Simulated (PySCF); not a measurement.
**tetrasilane (Si₄H₁₀): NMR shifts at several levels of theory**

How much do the NMR shifts of tetrasilane (Si₄H₁₀) (`[SiH3][SiH2][SiH2][SiH3]`) depend on the level of theory, and what does each level cost?

Programs: PySCF 2.14.0, with density-fitted response routines of our own. Each step states its level of theory. These are calculated values for one molecule in the gas phase, unless marked as measured. Atoms are numbered from 0 throughout.

## 1. The molecule as given

14 atoms, charge 0, multiplicity 1; geometry from: GFN2-xTB. The atoms were then displaced at random by about 0.01 Å, so the start is not that level's minimum.

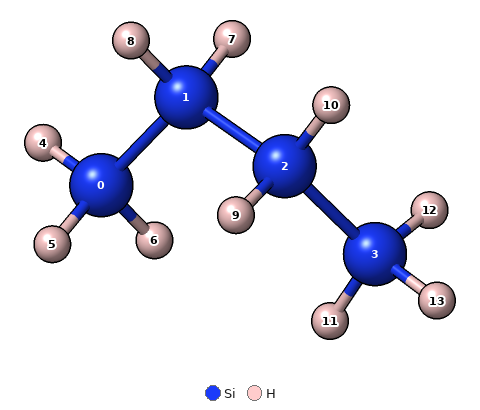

As it starts; silicon blue, hydrogen pink, atoms numbered.

## 2. Optimising the geometry at PBE0-D3(BJ)/def2-SVP

The job: settings as JSON, then the geometry in Å.

```
{"job": {"xc": "PBE0", "basis": "def2-SVP", "d3": "d3bj", "grid": 1, "shake": 0.01, "kind": "geom"}, "charge": 0, "multiplicity": 1}
Si     2.170420     0.969010     0.889880
Si     1.270250    -0.874080    -0.170940
Si    -1.017950    -1.218330     0.173600
Si    -2.323610     0.551750    -0.439510
H      3.572610     1.218200     0.631040
H      1.985280     0.923410     2.338150
H      1.465980     2.210580     0.456370
H      1.528760    -0.754320    -1.624130
H      2.057650    -2.054950     0.219430
H     -1.212460    -1.515810     1.619940
H     -1.463930    -2.452680    -0.469540
H     -1.981230     1.772380     0.290500
H     -2.257930     0.866210    -1.872820
H     -3.800990     0.343570    -0.179160
```

Started as:

```console
> OMP_NUM_THREADS=1 python probes_run.py task.json out
```

One launch serves the whole session: the jobs run in the order shown.

The log of the run:

```text
step   0  E = -1163.10649887  max force = 0.023122
step   1  E = -1163.11389689  max force = 0.001792
step   2  E = -1163.11415310  max force = 0.000909
step   3  E = -1163.11429190  max force = 0.000569
step   4  E = -1163.11432036  max force = 0.000463
step   5  E = -1163.11433693  max force = 0.000164
step   6  E = -1163.11434038  max force = 0.000118
optimisation converged
```

Run time: 37 s. Hardware: 1 thread of Arm Neoverse V2, shared host; peak memory 0.5 GiB.

Step by step:

| step | energy from step 0 (eV) | largest force component (eV/Å) |
| --- | --- | --- |
| 0 | 0.0000 | 1.1890 |
| 1 | -0.2013 | 0.0921 |
| 2 | -0.2083 | 0.0467 |
| 3 | -0.2121 | 0.0293 |
| 4 | -0.2128 | 0.0238 |
| 5 | -0.2133 | 0.0084 |
| 6 | -0.2134 | 0.0061 |

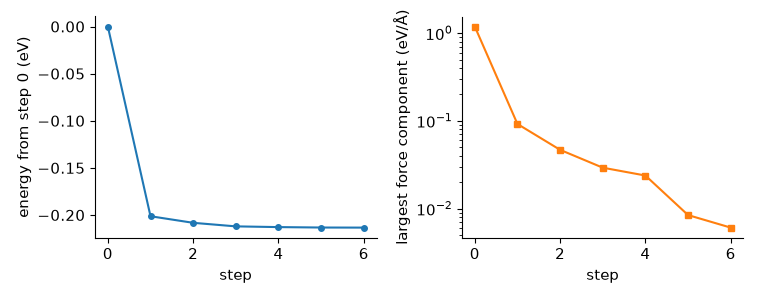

Energy and force, step by step.

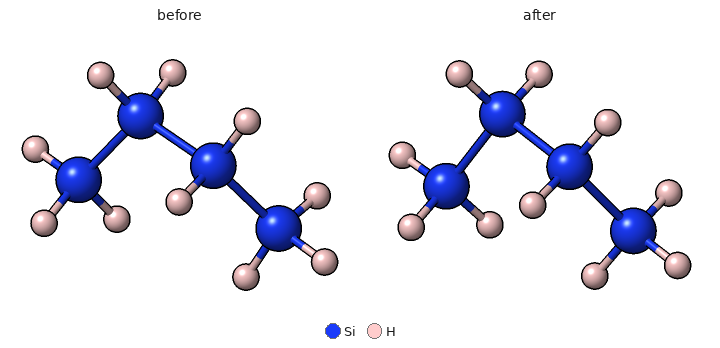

The geometry before (left) and after (right).

Close pairs (by a distance rule), those that changed most:

| bond | before (Å) | after (Å) | change (Å) |
| --- | --- | --- | --- |
| Si2–Si3 | 2.283 | 2.346 | +0.062 |
| Si0–H4 | 1.447 | 1.495 | +0.048 |
| Si0–Si1 | 2.309 | 2.346 | +0.037 |
| Si2–H10 | 1.462 | 1.497 | +0.036 |
| Si0–H5 | 1.461 | 1.496 | +0.035 |
| Si3–H11 | 1.463 | 1.496 | +0.033 |
| Si3–H12 | 1.469 | 1.496 | +0.027 |
| Si1–H8 | 1.472 | 1.497 | +0.025 |

The next job starts from the end point, and lists it.

| at the end point | value |
| --- | --- |
| point group (found at 0.08 Å tolerance) | C2 |
| rotational constants (GHz, main isotopes) | 3.156, 1.227, 0.981 |
| dipole moment (D) | 0.10 |

## 3. NMR shieldings: PBE0/6-31G*

The job: settings as JSON, then the geometry in Å.

```
{"job": {"kind": "nmr", "xc": "PBE0", "basis": "6-31G*", "pop": true}, "charge": 0, "multiplicity": 1}
Si     1.991801     1.031695     0.844348
Si     1.285089    -0.918902    -0.250793
Si    -0.975781    -1.293533     0.251850
Si    -2.219729     0.591012    -0.383625
H      3.432653     1.318904     0.566569
H      1.803143     0.876078     2.319813
H      1.169433     2.190399     0.377696
H      1.437174    -0.741224    -1.730156
H      2.124704    -2.082199     0.178068
H     -1.119356    -1.506854     1.727496
H     -1.486929    -2.509635    -0.456552
H     -1.726651     1.789207     0.363332
H     -2.044895     0.837140    -1.848497
H     -3.674634     0.405529    -0.093139
```

Level: GIAO PBE0/6-31G* NMR shielding, non-relativistic, gas phase.

The log of the run:

```text
coarse grid: 12696 points
cycle   1  E = -1163.4532388927  dE = -3.959e-01  |g| = 9.695e-02  |ddm| = 2.966e+00
cycle   2  E = -1163.4564888415  dE = -3.250e-03  |g| = 2.629e-02  |ddm| = 1.848e-01
cycle   3  E = -1163.4566810161  dE = -1.922e-04  |g| = 1.742e-02  |ddm| = 6.905e-02
cycle   4  E = -1163.4568080336  dE = -1.270e-04  |g| = 1.361e-03  |ddm| = 2.889e-02
cycle   5  E = -1163.4568087920  dE = -7.584e-07  |g| = 4.135e-04  |ddm| = 2.922e-03
final grid: 101424 points
cycle   6  E = -1163.3937705033  dE = -4.707e-06  |g| = 3.765e-04  |ddm| = 8.260e-03
cycle   7  E = -1163.3937705584  dE = -5.504e-08  |g| = 1.641e-04  |ddm| = 1.000e-03
cycle   8  E = -1163.3937705692  dE = -1.082e-08  |g| = 5.772e-05  |ddm| = 3.758e-04
cycle   9  E = -1163.3937705706  dE = -1.413e-09  |g| = 1.376e-05  |ddm| = 1.117e-04
cycle  10  E = -1163.3937705707  dE = -8.322e-11  |g| = 1.656e-06  |ddm| = 2.541e-05
converged SCF energy = -1163.3937705707

GIAO shielding tensors (ppm)
atom      isotropic    diamagn.    paramagn.     s11        s22        s33       span
  0 Si     489.057     881.942    -392.885    485.930    489.174    492.068      6.138
  1 Si     499.846     882.401    -382.555    492.163    496.686    510.687     18.524
  2 Si     499.849     882.353    -382.504    492.165    496.842    510.540     18.375
  3 Si     489.101     881.992    -392.892    486.014    489.216    492.073      6.059
  4 H       28.159      28.667      -0.508     24.774     25.660     34.042      9.268
  5 H       28.210      29.841      -1.631     24.947     26.522     33.161      8.215
  6 H       28.157      30.685      -2.529     24.216     27.660     32.594      8.378
  7 H       28.338      30.550      -2.212     25.105     26.049     33.861      8.757
  8 H       28.242      29.472      -1.229     24.556     25.771     34.400      9.844
  9 H       28.338      30.383      -2.045     25.104     26.057     33.852      8.747
 10 H       28.244      29.532      -1.288     24.552     25.774     34.406      9.854
 11 H       28.156      30.646      -2.490     24.216     27.657     32.595      8.378
 12 H       28.210      30.026      -1.816     24.946     26.521     33.163      8.216
 13 H       28.160      28.664      -0.504     24.777     25.662     34.043      9.266
```

Run time: 7 s. Hardware: 1 thread of Arm Neoverse V2, shared host; peak memory 0.52 GiB.

Shifts follow as δ = σ(reference) − σ, with reference shieldings (ppm) from runs at the same level and on the same kind of geometry: 1H TMS 31.96, 29Si TMS 418.1. The references are single molecules in the gas phase. Atoms listed in one row are averaged.

| atoms | environment | σ (ppm) | δ (ppm) |
| --- | --- | --- | --- |
| H4, H5, H6, H11, H12, H13 | hydrogen on a silicon bonded to Si | 28.18 | 3.79 |
| H7, H8, H9, H10 | hydrogen on a silicon bonded to 2 Si | 28.29 | 3.67 |
| Si0, Si3 | silicon bonded to Si, 3 H | 489.1 | -71.0 |
| Si1, Si2 | silicon bonded to 2 Si, 2 H | 499.8 | -81.8 |

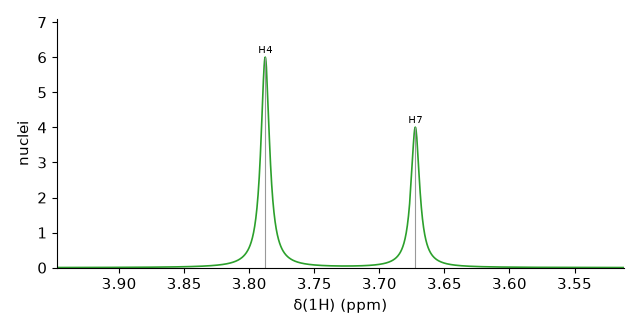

1H lines at the computed shifts, without couplings. Lines are broadened to a width of 0.01 ppm (Lorentzian).

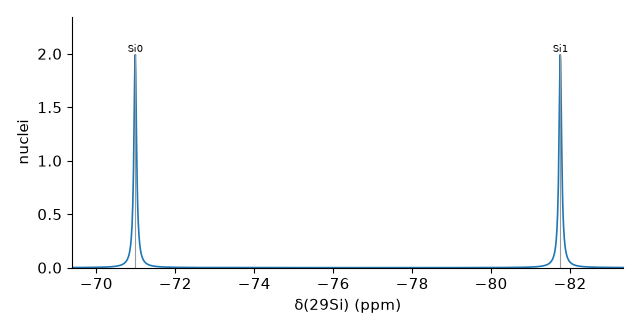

29Si lines at the computed shifts, without couplings. Lines are broadened to a width of 0.08 ppm (Lorentzian).

The run also stored atomic charges by several schemes (e):

| atoms | Mulliken | IAO | Hirshfeld | ESP fit |
| --- | --- | --- | --- | --- |
| Si0, Si3 | 0.15 | 0.27 | 0.19 | 0.15 |
| Si1, Si2 | 0.04 | 0.14 | 0.13 | 0.09 |

ESP fit charges:

Si0 0.16; Si1 0.09; Si2 0.09; Si3 0.15; H4 -0.05; H5 -0.05; H6 -0.05; H7 -0.05; H8 -0.04; H9 -0.05; H10 -0.05; H11 -0.05; H12 -0.05; H13 -0.05

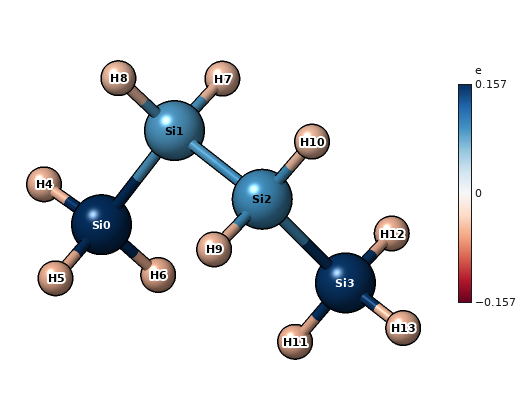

ESP fit charges, as colours on the atoms.

Mayer bond orders: Si0–Si1 0.90, Si1–Si2 0.90, Si2–Si3 0.90.

## 4. NMR shieldings: PBE0/6-311+G(2d,p)

Settings changed since step 3:

```diff
@@ -1,2 +1,2 @@
-{"job": {"kind": "nmr", "xc": "PBE0", "basis": "6-31G*", "pop": true}, "charge": 0, "multiplicity": 1}
+{"job": {"kind": "nmr", "xc": "PBE0", "basis": "6-311+G(2d,p)", "pop": true}, "charge": 0, "multiplicity": 1}
 Si     1.991801     1.031695     0.844348
```

With the program's defaults for keys left out, this is: GIAO PBE0/6-311+G(2d,p) NMR shielding, non-relativistic, gas phase.

The log of the run:

```text
coarse grid: 12696 points
cycle   1  E = -1163.4905635971  dE = -4.248e-01  |g| = 2.241e-01  |ddm| = 2.602e+00
cycle   2  E = -1163.4952907743  dE = -4.727e-03  |g| = 9.118e-02  |ddm| = 1.794e-01
cycle   3  E = -1163.4960401154  dE = -7.493e-04  |g| = 2.265e-02  |ddm| = 6.938e-02
cycle   4  E = -1163.4961854725  dE = -1.454e-04  |g| = 8.087e-03  |ddm| = 3.063e-02
cycle   5  E = -1163.4962113832  dE = -2.591e-05  |g| = 9.002e-04  |ddm| = 9.512e-03
cycle   6  E = -1163.4962116518  dE = -2.686e-07  |g| = 1.896e-04  |ddm| = 1.175e-03
final grid: 101424 points
cycle   7  E = -1163.5057475559  dE = -1.608e-05  |g| = 9.565e-04  |ddm| = 1.814e-02
cycle   8  E = -1163.5057476791  dE = -1.232e-07  |g| = 6.102e-04  |ddm| = 1.740e-03
cycle   9  E = -1163.5057477558  dE = -7.671e-08  |g| = 1.069e-04  |ddm| = 6.076e-04
cycle  10  E = -1163.5057477591  dE = -3.297e-09  |g| = 4.338e-05  |ddm| = 1.527e-04
cycle  11  E = -1163.5057477598  dE = -6.703e-10  |g| = 3.642e-06  |ddm| = 4.842e-05
converged SCF energy = -1163.5057477598

GIAO shielding tensors (ppm)
atom      isotropic    diamagn.    paramagn.     s11        s22        s33       span
  0 Si     449.977     882.155    -432.178    445.241    450.198    454.492      9.252
  1 Si     458.042     882.775    -424.734    449.714    457.152    467.259     17.545
  2 Si     458.042     882.720    -424.678    449.658    457.313    467.156     17.498
  3 Si     450.000     882.211    -432.211    445.271    450.192    454.537      9.266
  4 H       27.497      28.616      -1.119     24.296     24.974     33.221      8.925
  5 H       27.687      29.829      -2.142     24.550     25.997     32.515      7.964
  6 H       27.582      30.860      -3.277     23.814     27.024     31.908      8.094
  7 H       27.719      30.097      -2.377     24.734     25.529     32.895      8.161
  8 H       27.550      28.748      -1.199     24.212     25.105     33.332      9.120
  9 H       27.719      29.861      -2.143     24.735     25.538     32.884      8.150
 10 H       27.551      28.793      -1.242     24.207     25.108     33.338      9.131
 11 H       27.582      30.820      -3.238     23.815     27.021     31.909      8.094
 12 H       27.687      30.044      -2.357     24.550     25.996     32.515      7.965
 13 H       27.499      28.614      -1.116     24.299     24.975     33.222      8.923
```

Run time: 19 s. Hardware: 1 thread of Arm Neoverse V2, shared host; peak memory 0.93 GiB.

In short: δ Si0 -105.6, Si1 -113.6, H4 3.92, H7 3.88 ppm (means over like atoms).

## 5. Shielding tensors: PBE0/def2-SVP

Settings changed since step 4:

```diff
@@ -1,2 +1,2 @@
-{"job": {"kind": "nmr", "xc": "PBE0", "basis": "6-311+G(2d,p)", "pop": true}, "charge": 0, "multiplicity": 1}
+{"job": {"kind": "nmr", "xc": "PBE0", "basis": "def2-SVP", "pop": true}, "charge": 0, "multiplicity": 1}
 Si     1.991801     1.031695     0.844348
```

With the program's defaults for keys left out, this is: GIAO PBE0/def2-SVP NMR shielding, non-relativistic, gas phase.

The log of the run:

```text
coarse grid: 12696 points
cycle   1  E = -1162.9542839280  dE = -4.103e-01  |g| = 1.235e-01  |ddm| = 3.194e+00
cycle   2  E = -1162.9580379031  dE = -3.754e-03  |g| = 5.366e-02  |ddm| = 2.160e-01
cycle   3  E = -1162.9589828458  dE = -9.449e-04  |g| = 2.350e-02  |ddm| = 1.105e-01
cycle   4  E = -1162.9592110637  dE = -2.282e-04  |g| = 2.451e-03  |ddm| = 3.507e-02
cycle   5  E = -1162.9592134369  dE = -2.373e-06  |g| = 7.369e-04  |ddm| = 4.954e-03
final grid: 101424 points
cycle   6  E = -1163.1014983703  dE = -5.949e-06  |g| = 6.833e-04  |ddm| = 1.464e-02
cycle   7  E = -1163.1014984857  dE = -1.154e-07  |g| = 4.422e-04  |ddm| = 2.024e-03
cycle   8  E = -1163.1014985694  dE = -8.363e-08  |g| = 4.328e-05  |ddm| = 7.135e-04
cycle   9  E = -1163.1014985700  dE = -6.489e-10  |g| = 2.050e-05  |ddm| = 1.146e-04
converged SCF energy = -1163.1014985700

GIAO shielding tensors (ppm)
atom      isotropic    diamagn.    paramagn.     s11        s22        s33       span
  0 Si     506.690     880.340    -373.650    500.055    503.483    516.532     16.477
  1 Si     518.882     881.681    -362.799    512.606    519.904    524.136     11.531
  2 Si     518.911     881.633    -362.722    512.661    519.870    524.201     11.540
  3 Si     506.708     880.395    -373.687    500.170    503.400    516.554     16.385
  4 H       27.610      28.348      -0.738     24.236     25.016     33.578      9.342
  5 H       27.853      29.511      -1.658     24.612     26.093     32.854      8.242
  6 H       27.773      30.338      -2.565     23.915     27.238     32.165      8.250
  7 H       27.919      30.369      -2.450     24.763     25.647     33.347      8.583
  8 H       27.704      29.319      -1.615     24.106     25.206     33.801      9.694
  9 H       27.919      30.211      -2.292     24.764     25.656     33.336      8.572
 10 H       27.705      29.363      -1.658     24.102     25.207     33.807      9.705
 11 H       27.772      30.306      -2.533     23.915     27.235     32.166      8.251
 12 H       27.852      29.687      -1.835     24.611     26.092     32.854      8.244
 13 H       27.612      28.354      -0.742     24.239     25.017     33.580      9.341
```

Run time: 8.1 s. Hardware: 1 thread of Arm Neoverse V2, shared host; peak memory 0.62 GiB.

Key values: δ Si0 -99.5, Si1 -111.7, H4 3.60, H7 3.53 ppm (means over like atoms).

## 6. Nuclear shieldings: PBE0/def2-TZVP

Settings changed since step 5:

```diff
@@ -1,2 +1,2 @@
-{"job": {"kind": "nmr", "xc": "PBE0", "basis": "def2-SVP", "pop": true}, "charge": 0, "multiplicity": 1}
+{"job": {"kind": "nmr", "xc": "PBE0", "basis": "def2-TZVP", "pop": true}, "charge": 0, "multiplicity": 1}
 Si     1.991801     1.031695     0.844348
```

With the program's defaults for keys left out, this is: GIAO PBE0/def2-TZVP NMR shielding, non-relativistic, gas phase.

The log of the run:

```text
coarse grid: 12696 points
cycle   1  E = -1163.5022824907  dE = -4.103e-01  |g| = 1.753e-01  |ddm| = 2.581e+00
cycle   2  E = -1163.5069353575  dE = -4.653e-03  |g| = 7.376e-02  |ddm| = 1.649e-01
cycle   3  E = -1163.5075196084  dE = -5.843e-04  |g| = 1.947e-02  |ddm| = 5.612e-02
cycle   4  E = -1163.5076281223  dE = -1.085e-04  |g| = 7.725e-03  |ddm| = 2.472e-02
cycle   5  E = -1163.5076522942  dE = -2.417e-05  |g| = 7.973e-04  |ddm| = 7.687e-03
cycle   6  E = -1163.5076525212  dE = -2.270e-07  |g| = 1.541e-04  |ddm| = 9.144e-04
final grid: 101424 points
cycle   7  E = -1163.5056581557  dE = -1.224e-05  |g| = 1.054e-03  |ddm| = 1.233e-02
cycle   8  E = -1163.5056582765  dE = -1.209e-07  |g| = 6.930e-04  |ddm| = 1.499e-03
cycle   9  E = -1163.5056583618  dE = -8.531e-08  |g| = 9.258e-05  |ddm| = 6.192e-04
cycle  10  E = -1163.5056583644  dE = -2.541e-09  |g| = 4.733e-05  |ddm| = 1.251e-04
cycle  11  E = -1163.5056583652  dE = -8.513e-10  |g| = 4.810e-06  |ddm| = 4.238e-05
converged SCF energy = -1163.5056583652

GIAO shielding tensors (ppm)
atom      isotropic    diamagn.    paramagn.     s11        s22        s33       span
  0 Si     439.843     880.728    -440.886    435.303    440.152    444.074      8.770
  1 Si     449.149     880.274    -431.125    440.048    447.836    459.564     19.516
  2 Si     449.151     880.255    -431.104    439.987    448.000    459.466     19.478
  3 Si     439.865     880.766    -440.901    435.327    440.152    444.117      8.790
  4 H       27.449      28.499      -1.050     24.317     24.910     33.120      8.803
  5 H       27.670      29.501      -1.831     24.603     25.988     32.419      7.816
  6 H       27.576      30.337      -2.761     23.903     26.995     31.829      7.927
  7 H       27.707      29.854      -2.146     24.770     25.539     32.813      8.043
  8 H       27.509      28.907      -1.398     24.220     25.060     33.247      9.028
  9 H       27.707      29.687      -1.980     24.772     25.547     32.802      8.030
 10 H       27.510      28.952      -1.442     24.215     25.063     33.253      9.039
 11 H       27.575      30.300      -2.724     23.904     26.992     31.830      7.927
 12 H       27.669      29.678      -2.009     24.602     25.987     32.419      7.817
 13 H       27.451      28.499      -1.048     24.319     24.912     33.121      8.802
```

Run time: 20 s. Hardware: 1 thread of Arm Neoverse V2, shared host; peak memory 0.95 GiB.

This run: δ Si0 -108.3, Si1 -117.6, H4 3.92, H7 3.87 ppm (means over like atoms).

## 7. Shielding tensors: PBE0/cc-pVDZ

Settings changed since step 6:

```diff
@@ -1,2 +1,2 @@
-{"job": {"kind": "nmr", "xc": "PBE0", "basis": "def2-TZVP", "pop": true}, "charge": 0, "multiplicity": 1}
+{"job": {"kind": "nmr", "xc": "PBE0", "basis": "cc-pVDZ", "pop": true}, "charge": 0, "multiplicity": 1}
 Si     1.991801     1.031695     0.844348
```

Method: GIAO PBE0/cc-pVDZ NMR shielding, non-relativistic, gas phase.

The log of the run:

```text
coarse grid: 12696 points
cycle   1  E = -1163.4373401429  dE = -3.408e-01  |g| = 1.116e-01  |ddm| = 6.064e+00
cycle   2  E = -1163.4409460991  dE = -3.606e-03  |g| = 4.421e-02  |ddm| = 5.292e-01
cycle   3  E = -1163.4415619191  dE = -6.158e-04  |g| = 2.292e-02  |ddm| = 1.827e-01
cycle   4  E = -1163.4417851066  dE = -2.232e-04  |g| = 2.405e-03  |ddm| = 7.058e-02
cycle   5  E = -1163.4417874982  dE = -2.392e-06  |g| = 7.149e-04  |ddm| = 8.345e-03
final grid: 101424 points
cycle   6  E = -1163.4614887783  dE = -3.236e-06  |g| = 9.424e-04  |ddm| = 1.668e-02
cycle   7  E = -1163.4614889468  dE = -1.685e-07  |g| = 6.310e-04  |ddm| = 5.270e-03
cycle   8  E = -1163.4614891162  dE = -1.694e-07  |g| = 5.748e-05  |ddm| = 2.205e-03
cycle   9  E = -1163.4614891174  dE = -1.242e-09  |g| = 2.348e-05  |ddm| = 1.960e-04
cycle  10  E = -1163.4614891177  dE = -2.574e-10  |g| = 3.027e-06  |ddm| = 5.610e-05
converged SCF energy = -1163.4614891177

GIAO shielding tensors (ppm)
atom      isotropic    diamagn.    paramagn.     s11        s22        s33       span
  0 Si     509.191     882.219    -373.028    504.386    508.253    514.934     10.548
  1 Si     515.947     883.415    -367.468    509.654    517.330    520.858     11.204
  2 Si     515.953     883.389    -367.435    509.666    517.438    520.757     11.092
  3 Si     509.219     882.264    -373.045    504.508    508.179    514.970     10.462
  4 H       27.554      28.384      -0.831     24.131     24.836     33.693      9.562
  5 H       27.770      29.535      -1.765     24.444     25.933     32.935      8.491
  6 H       27.687      30.411      -2.724     23.737     27.026     32.299      8.562
  7 H       27.827      30.099      -2.272     24.636     25.480     33.365      8.729
  8 H       27.618      29.070      -1.452     24.015     25.013     33.827      9.813
  9 H       27.828      29.941      -2.113     24.638     25.490     33.355      8.717
 10 H       27.619      29.122      -1.503     24.009     25.015     33.833      9.824
 11 H       27.687      30.373      -2.686     23.737     27.023     32.300      8.562
 12 H       27.770      29.713      -1.943     24.443     25.932     32.936      8.493
 13 H       27.555      28.383      -0.828     24.134     24.838     33.694      9.560
```

Run time: 9.4 s. Hardware: 1 thread of Arm Neoverse V2, shared host; peak memory 0.66 GiB.

This run: δ Si0 -90.6, Si1 -97.3, H4 3.62, H7 3.57 ppm (means over like atoms).

## 8. NMR shieldings: PBE0/cc-pVTZ

Settings changed since step 7:

```diff
@@ -1,2 +1,2 @@
-{"job": {"kind": "nmr", "xc": "PBE0", "basis": "cc-pVDZ", "pop": true}, "charge": 0, "multiplicity": 1}
+{"job": {"kind": "nmr", "xc": "PBE0", "basis": "cc-pVTZ", "pop": true}, "charge": 0, "multiplicity": 1}
 Si     1.991801     1.031695     0.844348
```

Level: GIAO PBE0/cc-pVTZ NMR shielding, non-relativistic, gas phase.

The log of the run:

```text
coarse grid: 12696 points
cycle   1  E = -1163.4915885049  dE = -3.961e-01  |g| = 1.700e-01  |ddm| = 6.256e+00
cycle   2  E = -1163.4962617054  dE = -4.673e-03  |g| = 6.465e-02  |ddm| = 5.290e-01
cycle   3  E = -1163.4968509331  dE = -5.892e-04  |g| = 2.168e-02  |ddm| = 1.206e-01
cycle   4  E = -1163.4970095605  dE = -1.586e-04  |g| = 6.333e-03  |ddm| = 5.947e-02
cycle   5  E = -1163.4970262621  dE = -1.670e-05  |g| = 9.011e-04  |ddm| = 1.356e-02
cycle   6  E = -1163.4970265772  dE = -3.151e-07  |g| = 1.230e-04  |ddm| = 2.127e-03
final grid: 101424 points
cycle   7  E = -1163.5168343460  dE = -1.789e-05  |g| = 8.062e-04  |ddm| = 5.183e-02
cycle   8  E = -1163.5168344622  dE = -1.163e-07  |g| = 4.629e-04  |ddm| = 3.165e-03
cycle   9  E = -1163.5168345138  dE = -5.153e-08  |g| = 1.079e-04  |ddm| = 1.105e-03
cycle  10  E = -1163.5168345176  dE = -3.848e-09  |g| = 3.698e-05  |ddm| = 2.866e-04
cycle  11  E = -1163.5168345182  dE = -5.425e-10  |g| = 2.735e-06  |ddm| = 6.882e-05
converged SCF energy = -1163.5168345182

GIAO shielding tensors (ppm)
atom      isotropic    diamagn.    paramagn.     s11        s22        s33       span
  0 Si     462.743     886.296    -423.553    459.307    463.336    465.586      6.279
  1 Si     473.620     887.592    -413.972    464.889    472.715    483.255     18.366
  2 Si     473.615     887.579    -413.963    464.818    472.828    483.200     18.382
  3 Si     462.767     886.325    -423.558    459.307    463.389    465.605      6.298
  4 H       27.487      28.358      -0.872     24.270     24.904     33.285      9.015
  5 H       27.702      29.507      -1.804     24.554     25.980     32.573      8.019
  6 H       27.599      30.460      -2.861     23.822     27.014     31.959      8.138
  7 H       27.725      30.110      -2.385     24.714     25.507     32.956      8.242
  8 H       27.527      29.170      -1.642     24.135     25.050     33.397      9.263
  9 H       27.726      29.937      -2.211     24.716     25.516     32.945      8.230
 10 H       27.528      29.214      -1.685     24.130     25.053     33.403      9.274
 11 H       27.598      30.419      -2.821     23.823     27.011     31.960      8.138
 12 H       27.702      29.711      -2.009     24.554     25.979     32.574      8.020
 13 H       27.488      28.357      -0.869     24.273     24.906     33.286      9.013
```

It took 34 s on 1 thread of Arm Neoverse V2, shared host; peak memory 1.1 GiB.

Key values: δ Si0 -102.8, Si1 -113.6, H4 3.69, H7 3.66 ppm (means over like atoms).

(Continued in part 2 of 2.)
